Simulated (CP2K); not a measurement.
# Core excitations of methylcyclopropane

Where do the core excitations of methylcyclopropane lie (C K edge), and which settings decide that?

Calculated with CP2K 2026.2; linear-response TDDFT with core-valence separation, all-electron GAPW.

### 1. Set-up

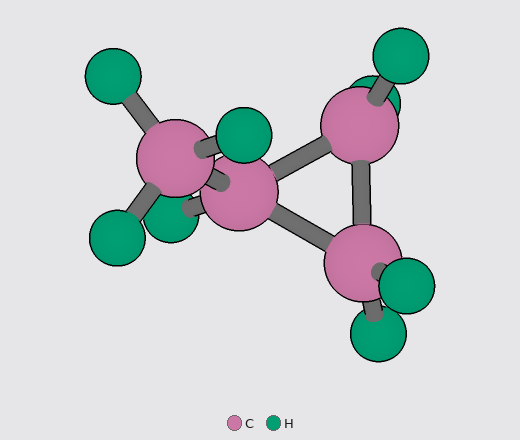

The starting structure, seen tilted (carbon pink, hydrogen teal).

Bond lengths: C1–C2 1.490 Å, C2–C3 1.505 Å, C2–C4 1.505 Å, C3–C4 1.505 Å, C1–H5 1.094 Å, C1–H6 1.095 Å, C1–H7 1.094 Å, C2–H8 1.084 Å, C3–H9 1.084 Å, C3–H10 1.084 Å, C4–H11 1.084 Å, C4–H12 1.084 Å. Angles: C1–C2–C3 120.3°, C1–C2–C4 120.3°, C1–C2–H8 111.8°, C3–C2–C4 60.0°, C3–C2–H8 117.8°, C4–C2–H8 117.8°, C2–C1–H5 110.1°, C2–C1–H6 112.1°, C2–C1–H7 110.1°, H5–C1–H6 108.1°, H5–C1–H7 108.2°, H6–C1–H7 108.1°, C2–C3–C4 60.0°, C2–C3–H9 117.9°.

### 2. Geometry

The start structure is a rough guess, built from the bonding pattern.

run.inp

```
&GLOBAL
  PROJECT mol
  RUN_TYPE GEO_OPT
  PRINT_LEVEL LOW
  PREFERRED_DIAG_LIBRARY SCALAPACK
&END GLOBAL
&MOTION
  &GEO_OPT
    OPTIMIZER BFGS
    MAX_ITER 60
    MAX_FORCE 6.0E-4
    MAX_DR 6.0E-3
    RMS_DR 3.0E-3
  &END GEO_OPT
&END MOTION
&FORCE_EVAL
  &DFT
    BASIS_SET_FILE_NAME BASIS_MOLOPT_UZH
    POTENTIAL_FILE_NAME POTENTIAL_UZH
    CHARGE 0
    &MGRID
      CUTOFF 320
      REL_CUTOFF 40
    &END MGRID
    &SCF
      EPS_SCF 1.0E-6
      MAX_SCF 60
    &END SCF
    &XC
      &XC_FUNCTIONAL PBE
      &END XC_FUNCTIONAL
    &END XC
  &END DFT
  &SUBSYS
    &CELL
      ABC 11 11 11
      PERIODIC XYZ
    &END CELL
    &TOPOLOGY
      &CENTER_COORDINATES
      &END CENTER_COORDINATES
    &END TOPOLOGY
    &COORD
      C     1.457200    0.121300    0.106300
      C     0.126300   -0.190700   -0.487700
      C    -0.988400   -0.712400    0.378800
      C    -1.063200    0.680600   -0.185300
      H     2.069900   -0.784400    0.152800
      H     1.371700    0.527000    1.119800
      H     1.981800    0.856600   -0.511600
      H     0.216800   -0.592100   -1.491000
      H    -1.646100   -1.465700   -0.040200
      H    -0.814900   -0.819600    1.443500
      H    -1.771300    0.867300   -0.984800
      H    -0.940000    1.512100    0.499400
    &END COORD
    &KIND C
      BASIS_SET TZV2P-MOLOPT-PBE-GTH-q4
      POTENTIAL GTH-PBE-q4
    &END KIND
    &KIND H
      BASIS_SET TZV2P-MOLOPT-PBE-GTH-q1
      POTENTIAL GTH-PBE-q1
    &END KIND
  &END SUBSYS
&END FORCE_EVAL
```

Started as:

```sh
$ OMP_NUM_THREADS=2 cp2k.psmp -i run.inp -o run.out
```

Numbers of over 12 decimals in the logs are rounded to 6 here.

The program printed:

```text
 [... set-up and first SCF ...]
    13 DIIS/Diag.  0.53E-06    1.1     0.00000053       -27.4855403324 -4.33E-13
  *** SCF run converged in    13 steps ***
  Electronic density on regular grids:        -24.0000000001       -0.0000000001
  Core density on regular grids:               23.9999999981       -0.0000000019
  Total charge density on r-space grids:       -0.0000000020
  Total charge density g-space grids:          -0.0000000020
  Overlap energy of the core charge distribution:               2.80105e-06
[...]
Total charge density on r-space grids:       -0.0000000018
  Total charge density g-space grids:          -0.0000000018
  Overlap energy of the core charge distribution:               2.40626e-06
  Self energy of the core charge distribution:                -64.577292
  Core Hamiltonian energy:                                     20.763735
  Hartree energy:                                              26.198464
  Exchange-correlation energy:                                 -9.871566
  Total energy:                                               -27.486656
 ENERGY| Total FORCE_EVAL ( QS ) energy [hartree]            -27.486656
```

Elapsed: 87 s, on 2 threads of AMD EPYC 7B13 (Zen 3), shared host; peak memory 0.74 GiB.

The optimisation converged. Bond lengths (Å): C1–C2 1.512, C2–C3 1.512, C2–C4 1.512, C3–C4 1.516, C–H 1.089 to 1.100.

### 3. C K edge, PBEh(45%), aug-cc-pVDZ

One atom of each bonding pattern is excited: C1 (bonded to C and 3 H), C2 (bonded to 3 C and H) and C3 (bonded to 2 C and 2 H), counted 2 times.

run.inp

```
&GLOBAL
  PROJECT mol
  RUN_TYPE ENERGY
  PRINT_LEVEL LOW
  PREFERRED_DIAG_LIBRARY SCALAPACK
&END GLOBAL
&FORCE_EVAL
  &DFT
    BASIS_SET_FILE_NAME EMSL_BASIS_SETS
    POTENTIAL_FILE_NAME POTENTIAL
    AUTO_BASIS RI_XAS MEDIUM
    CHARGE 0
    &MGRID
      CUTOFF 300
      REL_CUTOFF 50
      NGRIDS 5
    &END MGRID
    &QS
      METHOD GAPW
    &END QS
    &POISSON
      PERIODIC NONE
      PSOLVER WAVELET
    &END POISSON
    &SCF
      SCF_GUESS ATOMIC
      EPS_SCF 1.0E-07
      MAX_SCF 60
    &END SCF
    &XC
      &XC_FUNCTIONAL
        &HYB_GGA_XC_PBEH
          _BETA 0.45
        &END HYB_GGA_XC_PBEH
      &END XC_FUNCTIONAL
      &HF
        FRACTION 0.45
        &MEMORY
          MAX_MEMORY 4800
        &END MEMORY
      &END HF
    &END XC
    &XAS_TDP
      &DONOR_STATES
        DEFINE_EXCITED BY_INDEX
        ATOM_LIST 1 2 3
        STATE_TYPES 1s 1s 1s
        N_SEARCH 4
        LOCALIZE
      &END DONOR_STATES
      TAMM_DANCOFF T
      N_EXCITED 30
      GRID C 150 200
      &KERNEL
        RI_REGION 3
        &XC_FUNCTIONAL
          &HYB_GGA_XC_PBEH
            _BETA 0.45
          &END HYB_GGA_XC_PBEH
        &END XC_FUNCTIONAL
        &EXACT_EXCHANGE
          FRACTION 0.45
        &END EXACT_EXCHANGE
      &END KERNEL
    &END XAS_TDP
    &LOCALIZE
    &END LOCALIZE
  &END DFT
  &SUBSYS
    &CELL
      ABC 12 12 12
      PERIODIC NONE
    &END CELL
    &TOPOLOGY
      &CENTER_COORDINATES
      &END CENTER_COORDINATES
    &END TOPOLOGY
    &COORD
      C     1.475930    0.122232    0.107896
      C     0.124496   -0.192857   -0.492385
      C    -0.997932   -0.720129    0.373308
      C    -1.071731    0.682791   -0.195287
      H     2.105477   -0.777318    0.173747
      H     1.368601    0.527833    1.124659
      H     2.018112    0.867991   -0.491973
      H     0.160302   -0.600418   -1.504195
      H    -1.661275   -1.479379   -0.038434
      H    -0.804853   -0.823030    1.440940
      H    -1.787383    0.877770   -0.992689
      H    -0.929743    1.514513    0.494414
    &END COORD
    &KIND C
      BASIS_SET aug-cc-pVDZ
      POTENTIAL ALL
    &END KIND
    &KIND H
      BASIS_SET aug-cc-pVDZ
      POTENTIAL ALL
    &END KIND
  &END SUBSYS
&END FORCE_EVAL
```

The program printed:

```text
[banner, memory and clock lines left out]
 [... set-up lines ...]
 [... banner ...]
 TOTAL NUMBERS AND MAXIMUM NUMBERS
  Total number of            - Atomic kinds:                                   2
                             - Atoms:                                         12
                             - Shell sets:                                    72
                             - Shells:                                        76
                             - Primitive Cartesian functions:                124
                             - Cartesian basis functions:                    172
                             - Spherical basis functions:                    164
  Maximum angular momentum of the orbital basis functions:                     2
 SCF PARAMETERS         Density guess:                                    ATOMIC
                        max_scf:                                              60
                        max_scf_history:                                       0
                        max_diis:                                              4
                        eps_scf:                                        1.00E-07
                        eps_scf_history:                                0.00E+00
                        eps_diis:                                       1.00E-01
                        eps_eigval:                                     1.00E-05
                        level_shift [a.u.]:                             0.000000
                        Mixing method:                           DIRECT_P_MIXING
                        No outer SCF
 Extrapolation method: initial_guess
 Number of electrons:                                                         32
 Number of occupied orbitals:                                                 16
 Number of molecular orbitals:                                                16
 Number of orbital functions:                                                164
 Number of independent orbital functions:                                    164
 SCF WAVEFUNCTION OPTIMIZATION
  Step     Update method      Time    Convergence         Total energy    Change
     1 P_Mix/Diag. 0.40E+00   12.5     0.45154697      -158.2431937066 -1.58E+02
     2 P_Mix/Diag. 0.40E+00    3.5     0.25625194      -157.5869805446  6.56E-01
     3 P_Mix/Diag. 0.40E+00    3.1     0.16184874      -157.3065318409  2.80E-01
     4 P_Mix/Diag. 0.40E+00    3.1     0.09986722      -157.1821914505  1.24E-01
     5 DIIS/Diag.  0.67E-02    3.2     0.06777304      -157.1238487663  5.83E-02
     6 DIIS/Diag.  0.12E-02    3.0     0.00349246      -157.0601429627  6.37E-02
     7 DIIS/Diag.  0.75E-03    3.2     0.00097048      -157.0601454277 -2.47E-06
     8 DIIS/Diag.  0.34E-03    3.1     0.00024168      -157.0601462673 -8.40E-07
     9 DIIS/Diag.  0.67E-04    3.1     0.00005045      -157.0601464070 -1.40E-07
    10 DIIS/Diag.  0.11E-04    3.0     0.00000601      -157.0601464133 -6.23E-09
    11 DIIS/Diag.  0.36E-05    3.4     0.00000283      -157.0601464134 -1.49E-10
    12 DIIS/Diag.  0.15E-05    2.9     0.00000066      -157.0601464134 -2.09E-11
    13 DIIS/Diag.  0.41E-06    3.1     0.00000024      -157.0601464134 -2.36E-12
    14 DIIS/Diag.  0.18E-06    3.2     0.00000013      -157.0601464134  2.84E-14
    15 DIIS/Diag.  0.36E-07    3.0     0.00000002      -157.0601464134 -1.42E-13
  *** SCF run converged in    15 steps ***
  Electronic density on regular grids:        -24.4854497071        7.5145502929
  Core density on regular grids:               32.0000000000       -0.0000000000
  Hard and soft densities (Lebedev):         -184.3193326824     -176.8047821371
  Total Rho_soft + Rho1_hard - Rho1_soft      -32.0000002524
  Total charge density (r-space):              -0.0000002524
  Total Rho_soft + Rho0_soft (g-space):        -0.0000003079
  Overlap energy of the core charge distribution:               6.78702e-06
  Self energy of the core charge distribution:               -127.734778
  Core Hamiltonian energy:                                    -25.323416
  Hartree energy:                                              52.042266
  Exchange-correlation energy:                                 -6.014234
  Hartree-Fock Exchange energy:                               -10.608707
  GAPW| Exc from hard and soft atomic rho1:                    -7.908930
  GAPW| local Eh = 1 center integrals:                        -31.512354
  Total energy:                                              -157.060146
  !===========================================================================!
  !                              XAS TDP                                      !
  !    Starting TDDFPT driven X-rays absorption spectroscopy calculations     !
  !===========================================================================!
  # Create and initialize the XAS_TDP environment
 LOCALIZE| The spread relative to a set of orbitals is computed
 LOCALIZE| Orbitals to be localized: Those with index between          1 and        4
 LOCALIZE| Spread defined by the Berry phase operator
 LOCALIZE| Optimal unitary transformation generated by Jacobi algorithm
  XAS_TDP| Reference calculation: Restricted Closed-Shell Kohn-Sham
  XAS_TDP| Tamm-Dancoff Approximation (TDA): On
  XAS_TDP| Transition Dipole Representation: VELOCITY
  XAS_TDP| EPS_PGF_XAS: 1.0E-05 (= EPS_PGF_ORB)
  XAS_TDP| EPS_FILTER: 1.0E-10
  XAS_TDP| Radial Grid(s) Info: Kind,  na,  nr
                                   C, 150, 200
  XAS_TDP| RI Region's Radius:  3.00 Ang
  XAS_TDP| XC Kernel Functional(s) used for the kernel:
 [... set-up lines ...]
  XAS_TDP| Exact Exchange Kernel: Yes
  EXACT_EXCHANGE| Scale: 0.450
  EXACT_EXCHANGE| Potential : Coulomb
  EXACT_EXCHANGE| EPS_SCREENING: 1.0E-08
  XAS_TDP| Overlap matrix occupation:  1.00
  # Localizing core orbitals for better identification
    Spread Functional     sum_in -w_i ln(|z_in|^2)    sum_in w_i(1-|z_in|^2)
                          sum_in w_i(1-|z_in|^2)/n
    Initial Spread (Berry) :                 4.5845300821        4.3313172672
                                             1.0828293168
    Localization by iterative Jacobi rotation
    Localization  for spin   1 converged in      2 iterations
    Spread Functional     sum_in -w_i ln(|z_in|^2)    sum_in w_i(1-|z_in|^2)
                          sum_in w_i(1-|z_in|^2)/n
    Total Spread (Berry) :                   0.3936920596        0.3931966812
                                             0.0982991703
  # Diagonalize localized MOs wrt the KS matrix in the subspace of each excited
    atom for better donor state identification.
  # Assign the relevant subset of the    4  lowest energy MOs to excited atoms
                    Associated    Associated        Distance to   MO spread (Ang^2)
  Spin  MO index    atom index     atom kind    MO center (Ang)   -w_i ln(|z_ij|^2)
     1         1             2             C          8.194E-05           2.756E-02
     1         3             3             C          7.628E-05           2.756E-02
     1         4             1             C          1.513E-05           2.756E-02
  # Integrating the xc kernel on the atomic grids ...
      Excited atom, natoms in RI_REGION:
                 1                   10
                 2                   12
                 3                   10
  # Computing the RI 3-center Coulomb integrals ...
  # Computing the RI 3-center Exchange integrals for batch    1(/   2) of 2 atoms of kind: C
  # Start of calculations for donor state of type 1s for atom   2 of kind C
    The following localized MO(s) have been associated with the donor state(s)
    based on the overlap with the components of a minimal STO basis:
                                             Spin   MO index     overlap(sum)
                                                1          1          0.98786
    The next best overlap for spin 1 is 0.00000 for MO with index    1
    Mulliken population analysis retricted to the associated MO(s) yields:
                                                  Spin  MO index     charge
                                                     1         1      0.987
    Calculations done:
    First singlet XAS excitation energy (eV):                284.117136
  # Start of calculations for donor state of type 1s for atom   3 of kind C
    The following localized MO(s) have been associated with the donor state(s)
    based on the overlap with the components of a minimal STO basis:
                                             Spin   MO index     overlap(sum)
                                                1          3          0.99138
    The next best overlap for spin 1 is 0.00000 for MO with index    1
    Mulliken population analysis retricted to the associated MO(s) yields:
                                                  Spin  MO index     charge
                                                     1         3      0.991
    Calculations done:
    First singlet XAS excitation energy (eV):                283.906743
  # Computing the RI 3-center Exchange integrals for batch    2(/   2) of 1 atoms of kind: C
  # Start of calculations for donor state of type 1s for atom   1 of kind C
    The following localized MO(s) have been associated with the donor state(s)
    based on the overlap with the components of a minimal STO basis:
                                             Spin   MO index     overlap(sum)
                                                1          4          0.98941
    The next best overlap for spin 1 is 0.00000 for MO with index    1
    Mulliken population analysis retricted to the associated MO(s) yields:
                                                  Spin  MO index     charge
                                                     1         4      0.989
    Calculations done:
    First singlet XAS excitation energy (eV):                283.639413
  !===========================================================================!
  !     End of TDDFPT driven X-rays absorption spectroscopy calculations      !
  !===========================================================================!
 ENERGY| Total FORCE_EVAL ( QS ) energy [hartree]           -157.060146
```

Wall time 74 s (2 threads); peak memory 1.5 GiB.

164 basis functions. The leading line of an atom is its first one with 35 % of the strongest within 2.5 eV of its lowest line over the strength cut. The first lines with a strength over 0.0015, states within 0.01 eV together:

```tsv
atom	energy (eV)	states	strength, one atom
C1 (bonded to C and 3 H)	283.64	1	0.0065
	284.24	1	0.0165
	284.37	1	0.0179
	285.20	1	0.0042
	285.24	1	0.0052
	285.36	1	0.0057
	286.40	1	0.0034
C2 (bonded to 3 C and H)	284.12	1	0.0113
	285.06	1	0.0043
	285.08	1	0.0032
	285.31	1	0.0328
	286.02	1	0.0028
	286.11	1	0.0021
	286.19	1	0.0037
C3 (bonded to 2 C and 2 H), 2 alike	283.91	1	0.0062
	284.21	1	0.0147
	284.65	1	0.0074
	285.24	1	0.0214
	285.49	1	0.0107
	285.69	1	0.0031
	285.92	1	0.0048
```

On this uncorrected scale the thresholds (GW2X ionisation energy less its shift, from the run below) lie at C1 285.5, C2 286.0 and C3 285.7 eV; lines above them are discretised continuum.

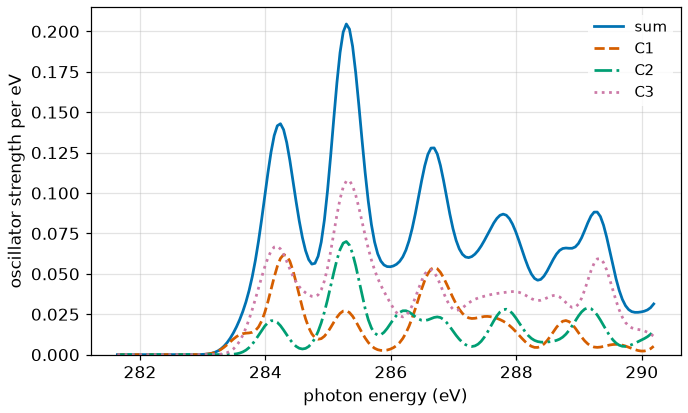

The C K spectrum of all atoms, Gaussian full width 0.5 eV.

(Part 1 of 2 ends here.)

[Banner, clock and machine lines of the logs are left out without a mark of their own.]

[Logs are printed without paths, hosts, clocks, repeated set-up lines and the standing remarks that a program may print on its own settings, such as how far it seeks lower states.]

[Hosts, paths, dates, database ids (printed as entryN), source tags and the programs' standing remarks are cut or masked in the printed files.]
